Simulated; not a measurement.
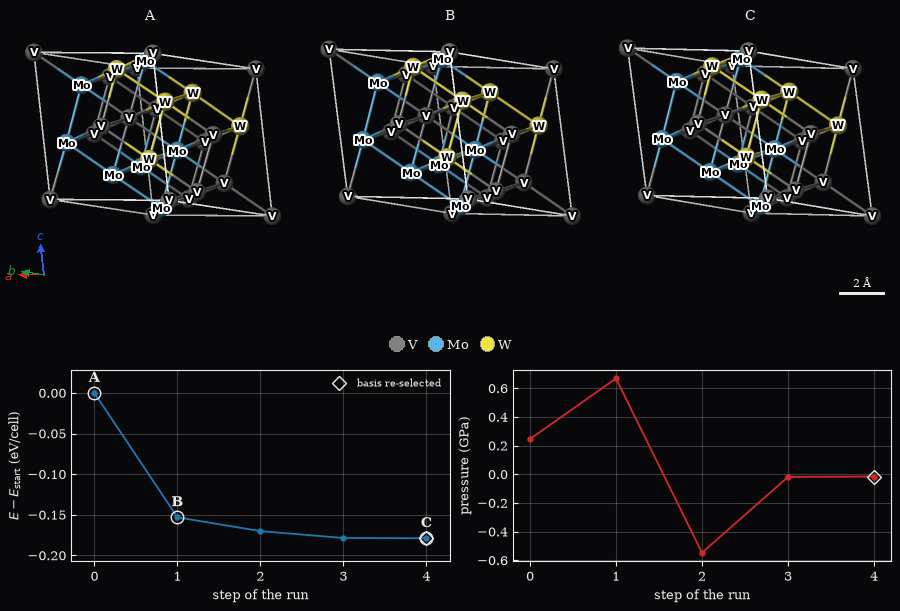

Frames of a relaxation of crystalline V9Mo6W5 (a generated structure, set up in P1) (coarse preliminary run), marked on the history of the run. A ball-and-stick model of the cell of the calculation, seen from a free direction.

Case: elements placed on the bcc lattice with like neighbours, relaxed further on a centred mesh.

The calculation used DFT PBE, scalar-relativistic, plane waves, PAW.

The input:
```yaml
crystal:
  lattice:
    - [-4.5868535716, 4.5972516163, -1.632161888]
    - [-4.6293131981, -1.6672570695, 4.619344951]
    - [1.6484039488, 4.616630584, 4.5962642922]
  atoms:
    - { symbol: V, position: [0.9986210669, 0.001012796, 0.998874997] }
    - { symbol: V, position: [0.6018469322, 0.1018762698, 0.1006934321] }
    - { symbol: V, position: [0.1004958314, 0.5965555551, 0.099934085] }
    - { symbol: V, position: [0.200445511, 0.2016095532, 0.1995898149] }
    - { symbol: V, position: [0.5006292684, 0.0002660332, 0.4989234359] }
    - { symbol: V, position: [0.9970425263, 0.4963105094, 0.4985638002] }
    - { symbol: V, position: [0.6023477924, 0.5982234475, 0.600395748] }
    - { symbol: V, position: [0.7025684967, 0.2002350961, 0.7021027368] }
    - { symbol: V, position: [0.8991176909, 0.3965094115, 0.8987043879] }
    - { symbol: Mo, position: [0.5025246633, 0.4962652685, 0.9988974866] }
    - { symbol: Mo, position: [0.7050526961, 0.7004430903, 0.2003158688] }
    - { symbol: Mo, position: [0.8034480997, 0.2981190243, 0.298995667] }
    - { symbol: Mo, position: [0.4004810945, 0.396093285, 0.400086102] }
    - { symbol: Mo, position: [0.8964248373, 0.8984193262, 0.3968496966] }
    - { symbol: Mo, position: [0.8009403081, 0.799367494, 0.7996559011] }
    - { symbol: W, position: [0.2994123522, 0.8012426954, 0.29920927] }
    - { symbol: W, position: [0.0987508795, 0.1014844967, 0.5990375986] }
    - { symbol: W, position: [0.1989091099, 0.6974581236, 0.7015692577] }
    - { symbol: W, position: [0.3001438298, 0.2992573077, 0.8030614625] }
    - { symbol: W, position: [0.4011820722, 0.902168991, 0.8991661378] }
  symmetry: { detect: false }
basis:
  ecutwfc: 420
kpoints:
  mp_grid: { grid: [3, 3, 3] }
hamiltonian:
  xc: pbe
scf:
  occupations: { method: gaussian, width: 0.1 }
  lower_state_search: "off"
output:
  forces: true
  stress: true
  eigenvalues: true
relax:
  adjacent_minimum: "off"
  f_tol: 0.04
  max_steps: 25
  cell: { stress_tol: 0.3 }
```

Run as
```bash
dft run input.yaml --threads 4 --pin off --max-ram 9216MiB --backend cpu --events-out ev --progress --plain --runs-dir out
```

Describe the path.

The largest moves relative to the cell, 0.014 Å, are those of V2 and V6. V2 goes roughly along [0 −1 −2]. By element the largest moves are V 0.014 Å, Mo 0.013 Å, W 0.010 Å. The drawn cell changes at constant volume: a 6.696 → 6.744 Å (+0.7 %), b unchanged at 6.749 Å, c 6.720 → 6.745 Å (+0.4 %), α 82.5° → 80.8°, β 82.1° → 80.6°, γ 82.3° → 80.7°. Some distances before and after: Mo10–Mo11 2.656 → 2.740 Å, V2–Mo12 2.604 → 2.687 Å, V5–V8 2.643 → 2.719 Å, V7–Mo13 2.640 → 2.716 Å. The space group stays P1 (No. 1). The energy falls by 0.179 eV per cell of the calculation in 3 accepted moves (4 points after the start). Largest force component: 0.14 eV/Å at the start, 0.017 eV/Å at the end. The pressure goes from 0.25 to −0.02 GPa. The SCF was repeated once at an unchanged geometry on a basis and grid sized afresh for the cell, which shifted the energy by 0.3 meV per cell of the calculation at most. From step 0 to 1: Mo13 moves most (0.02 Å), volume −0.3 %, energy −0.153 eV per cell of the calculation. From step 1 to 4: W20 moves most (0.02 Å), volume +0.2 %, energy −25.8 meV per cell of the calculation.

```json
{"step": "0", "E − E(0), meV/atom": "0.00", "largest force component, eV/Å": "0.1418", "pressure, GPa": "0.25", "volume, Å³/atom": "14.809", "note": ""}
{"step": "1", "E − E(0), meV/atom": "-7.65", "largest force component, eV/Å": "0.2836", "pressure, GPa": "0.67", "volume, Å³/atom": "14.768", "note": ""}
{"step": "2", "E − E(0), meV/atom": "-8.50", "largest force component, eV/Å": "0.0992", "pressure, GPa": "-0.55", "volume, Å³/atom": "14.834", "note": ""}
{"step": "3", "E − E(0), meV/atom": "-8.92", "largest force component, eV/Å": "0.0171", "pressure, GPa": "-0.02", "volume, Å³/atom": "14.803", "note": ""}
{"step": "4", "E − E(0), meV/atom": "-8.94", "largest force component, eV/Å": "0.0170", "pressure, GPa": "-0.02", "volume, Å³/atom": "14.803", "note": "same geometry, new basis"}
```

Time and hardware: the PBE cell relaxation behind this (20 atoms in its input) took 2.7 min (wall time) on 4 threads of Arm Neoverse V1, with a peak memory of 1.5 GiB. The host was shared, and the program was a development build.
